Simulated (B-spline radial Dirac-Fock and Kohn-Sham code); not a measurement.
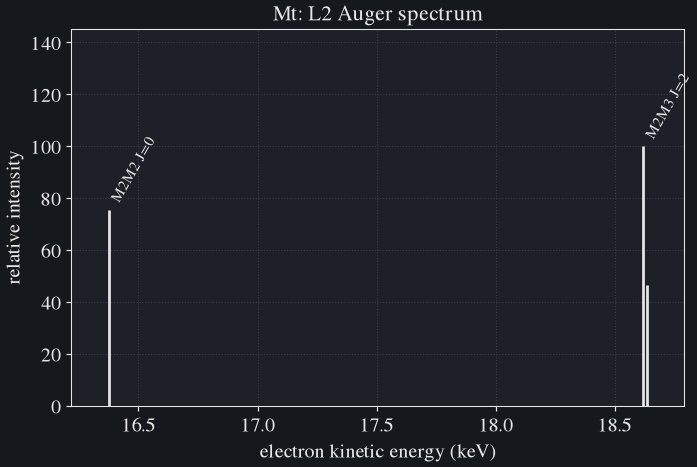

The Auger multiplet of an L2 hole with both final holes in M23, lines labelled by the leading pair of holes and J, as sticks. Kinetic energies count from the vacuum level; very weak lines are left out. Lines are named by their largest jj component, which in light atoms can differ from the customary names. It refers to the meitnerium atom, configuration [Rn] 5f14 6d7 7s2. Level of theory: Dirac–Fock ΔSCF energies in intermediate coupling of the two holes, Coulomb rates, valence shells as spectators; calculated with a B-spline radial code.

How wide is the L2 level from this decay?

Answer. 0.609 eV from this multiplet.

Which line is strongest?

Answer. L2-M2M3 J=2 at 18.62 keV, 45 % of the multiplet.
